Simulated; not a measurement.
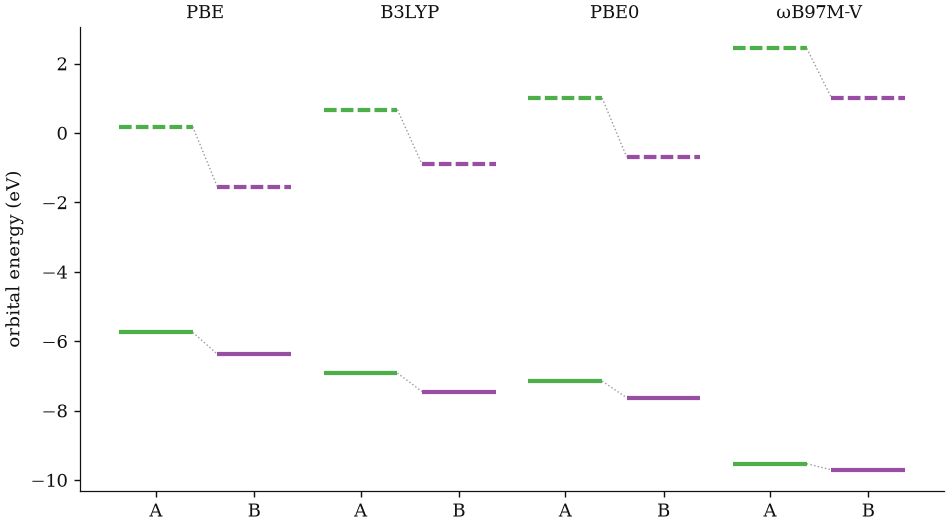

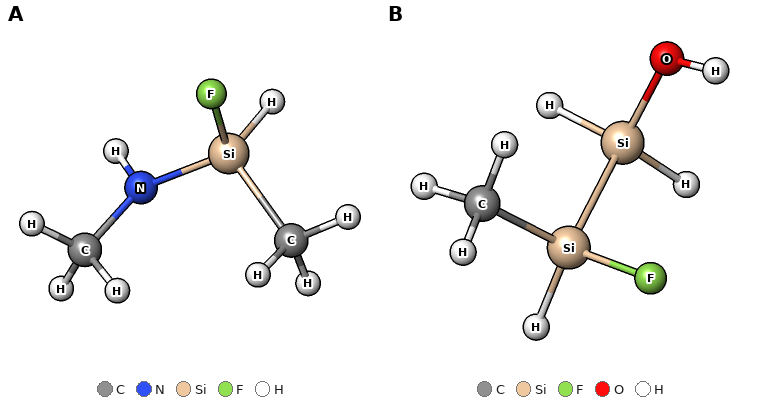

One change: A, C₂H₈FNSi (SMILES CN[Si@H](C)F), becomes B, CH₇FOSi₂ (SMILES C[Si@H](F)[SiH2]O). CH₄N (bound through N) on Si is replaced by SiH₃O (bound through Si). HOMO (solid) and LUMO (dashed) computed in def2-TZVPP at PBE0-D4/def2-TZVP geometries, both minima by their frequencies, gas phase. Empty levels above zero depend strongly on the basis.

**What does the change do to HOMO and LUMO?**

PBE: the HOMO falls by 0.63 eV, the LUMO falls by 1.73 eV, and the separation goes from 5.92 to 4.82 eV. B3LYP: the HOMO falls by 0.53 eV, the LUMO falls by 1.57 eV, and the separation goes from 7.59 to 6.55 eV. PBE0: the HOMO falls by 0.48 eV, the LUMO falls by 1.70 eV, and the separation goes from 8.16 to 6.94 eV. ωB97M-V: the HOMO falls by 0.18 eV, the LUMO falls by 1.42 eV, and the separation goes from 11.97 to 10.72 eV.

**Do the functionals agree on the effect?**

They agree on the direction for both levels; the HOMO shift lies between −0.63 and −0.18 eV and the LUMO shift between −1.73 and −1.42 eV, while the separations themselves differ by up to 6.0 eV between functionals.

Caveats: one conformer of each flexible molecule.
